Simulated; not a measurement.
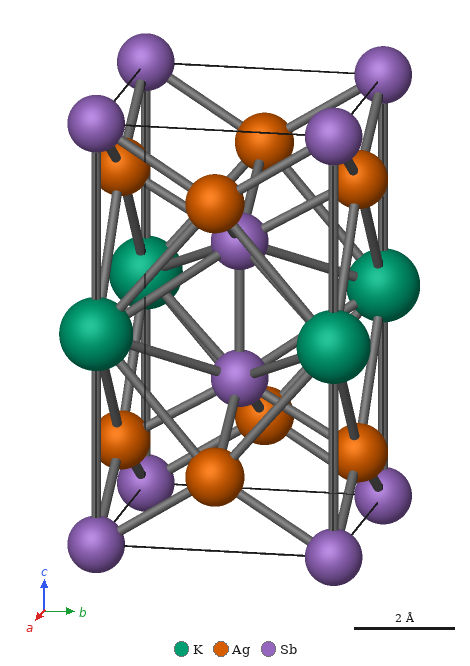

Figure: ball-and-stick view slightly off an axis. Lines trace the edges of the conventional unit cell. Cell: a = 4.90 Å, b = 4.90 Å, c = 8.79 Å, α = 90.00°, β = 90.00°, γ = 90.00°.

The initial geometry was a structure type filled with these elements by a generator (whether the compound takes this form wasn't checked). Earlier steps of the study, as a rule a relaxation of our own, may have changed the cell and positions, so they can lie some per cent off the listed ones. It went into a calculation with the program.

### What is this?

It has the composition KAg₄Sb₃. It belongs to space group P4/mmm (No. 123) and has a primitive tetragonal lattice. The cell comprises 1 formula unit: 1 K, 4 Ag, 3 Sb.

Run with DFT LDA, scalar-relativistic, plane waves, PAW and these settings: wavefunction cutoff 420 eV, an 8×8×4 k-point grid, Gaussian smearing of 0.1 eV, no spin polarisation.

### What is the band gap, if any?

A metal: bands cross the Fermi level.

### Predict the Bader charges.

K +0.75 e; Ag -0.14 e; Sb -0.14 to +0.08 e.

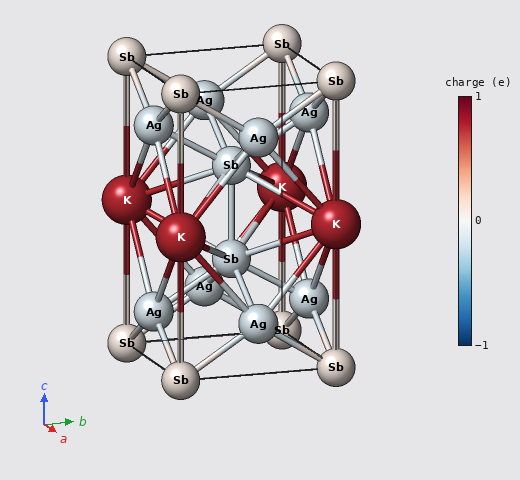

The atoms coloured by those charges. The run's cell of 8 atoms is drawn.

### Is this the optimised geometry for these settings?

No. The largest force is 0.32 eV/Å, on Sb. The pressure is -5.3 GPa, so the cell would contract.

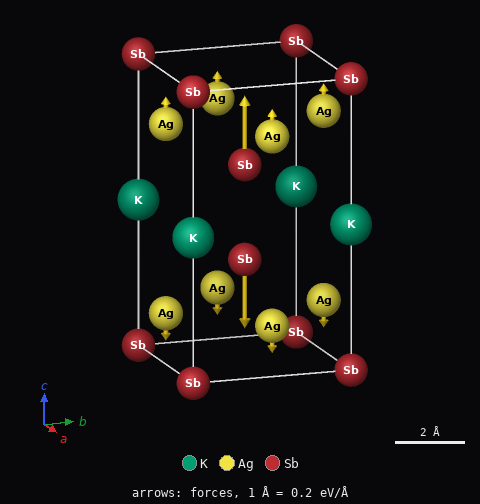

The forces as arrows. The run's cell of 8 atoms is drawn.

Cost: the LDA single point behind this (8 atoms in its input) took 2.7 min of wall time on one thread of AMD EPYC 7B13 (Zen 3), with a peak memory of 1.5 GiB. The command was `dft run input.yaml --threads 1 --pin off --max-ram 2560MiB --backend cpu --events-out ev --progress --plain --runs-dir out`. The host was shared, so the time is rough. The program was a development build.
